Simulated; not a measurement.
# BrClF3HSi: the cost of one run

Program: an electronic-structure code. Level of theory: RKS B3LYP-D4/def2-SVP. These are calculated values, not measurements.

### 1 The starting structure

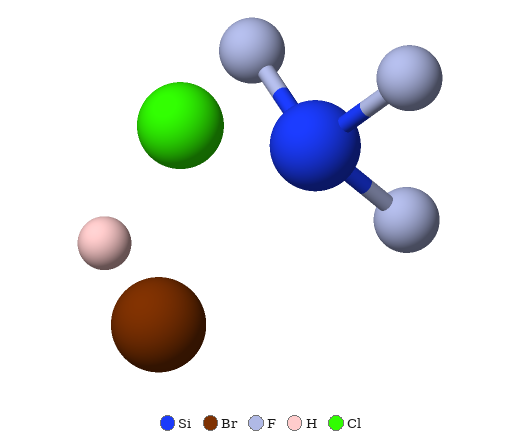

The starting structure, seen from a free direction (silicon blue, bromine brown, fluorine light blue, hydrogen pink, chlorine green).

Coordinates:

```xyz
7

Si   -0.5341   -0.0699   -0.4627
Br    1.7573   -1.2977    0.2624
F    -0.4239   -0.8961   -1.8055
F    -1.3425    1.1713   -1.0267
F    -1.4662   -0.8589    0.5331
H     1.6359    0.3758    1.3304
Cl    0.3735    1.5756    1.1690
```

### 2 Pulling towards end A

Springs on the bonds that form and break draw the guess towards this end; the thresholds are loose.

input.yaml

```yaml
crystal:
  periodic: [false, false, false]
  atoms:
    - { symbol: Si, position_ang: [-0.5341, -0.0699, -0.4627] }
    - { symbol: Br, position_ang: [1.7573, -1.2977, 0.2624] }
    - { symbol: F, position_ang: [-0.4239, -0.8961, -1.8055] }
    - { symbol: F, position_ang: [-1.3425, 1.1713, -1.0267] }
    - { symbol: F, position_ang: [-1.4662, -0.8589, 0.5331] }
    - { symbol: H, position_ang: [1.6359, 0.3758, 1.3304] }
    - { symbol: Cl, position_ang: [0.3735, 1.5756, 1.169] }
basis:
  gaussian: { orbitals: def2-SVP }
hamiltonian:
  xc: b3lyp
  dispersion: d4
relax:
  f_tol: 0.15
  max_steps: 25
  restrain:
    - { distance: [0, 6], at: 3.43, k: 30.0 }
    - { distance: [5, 1], at: 2.81, k: 30.0 }
    - { distance: [0, 1], at: 2.31, k: 30.0 }
    - { distance: [5, 6], at: 1.33, k: 30.0 }
```

Run with:

```bash
$ dft run input.yaml --threads 2 --pin off --max-ram 3072MiB --backend cpu --events-out ev --progress --plain --runs-dir out
```

**Question.** How long does this run take on 2 threads of Arm Neoverse V2, shared host, and how much memory does it need?

About 38 s, with a peak of 0.3 GiB.
